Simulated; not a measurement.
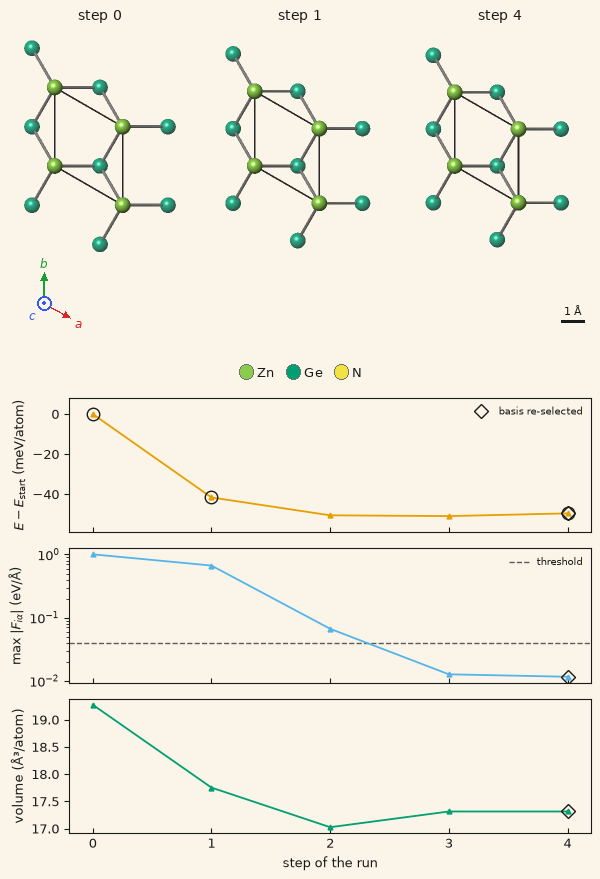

Frames of a relaxation of solid Zn₂GeN (a generated structure, set up in P-6m2) (coarse preliminary run), marked on the history of the run. A ball-and-stick model of the cell of the calculation, seen along the c axis.

Theory: DFT PBE, scalar-relativistic, plane waves, PAW.

The input:
```yaml
crystal:
  lattice:
    - [3.5245, 0.0, 0.0]
    - [-1.76225, 3.05230654, 0.0]
    - [0.0, 0.0, 7.167173]
  atoms:
    - { symbol: Zn, position: [0.0, 0.0, 0.7368558] }
    - { symbol: Zn, position: [0.0, 0.0, 0.2631442] }
    - { symbol: Ge, position: [0.66666667, 0.33333333, 0.5] }
    - { symbol: "N", position: [0.0, 0.0, 0.0] }
basis:
  ecutwfc: 420
kpoints:
  mp_grid: { grid: [6, 6, 4] }
hamiltonian:
  xc: pbe
scf:
  occupations: { method: gaussian, width: 0.1 }
  lower_state_search: "off"
output:
  forces: true
  stress: true
  eigenvalues: true
relax:
  adjacent_minimum: "off"
  f_tol: 0.04
  max_steps: 70
  cell: { stress_tol: 0.4 }
```

Launched with:
```bash
dft run input.yaml --threads 1 --pin off --max-ram 2048MiB --backend cpu --events-out ev --progress --plain --runs-dir out
```

> Describe the path.

After 3 accepted moves (4 points after the start) the energy has fallen by 49.5 meV per atom. The largest force component goes from 1 to 0.012 eV/Å. The pressure goes from −4.37 to −0.08 GPa. The SCF was repeated once at an unchanged geometry on a basis and grid sized afresh for the cell, which shifted the energy by 1.4 meV per atom at most. The largest moves relative to the cell, 0.11 Å, are those of Zn1 and Zn2. Zn1 goes along +c. Ge and N stay in place. Cell: a = b 3.525 → 3.310 Å (−6.1 %), c 7.167 → 7.301 Å (+1.9 %). Volume −10.2 %. Some distances before and after: Zn1–N4 1.886 → 1.811 Å. Bond angles that change, for instance: Zn1–Ge3–Zn2 79.7° → 87.8°, Ge3–Zn1–Ge3 83.4° → 77.2°, Zn1–Ge3–Zn1 83.4° → 77.2°. The space group stays P-6m2 (No. 187). Cost: 24 s on 1 thread of Arm Neoverse V2, on a shared host, peak memory 0.34 GiB. Energy changes below include the shifts from bases selected anew. From step 0 to 1: Zn atoms move most (0.07 Å), volume −7.9 %, energy −41.6 meV per atom. From step 1 to 4: Zn atoms move most (0.05 Å), volume −2.5 %, energy −7.9 meV per atom.
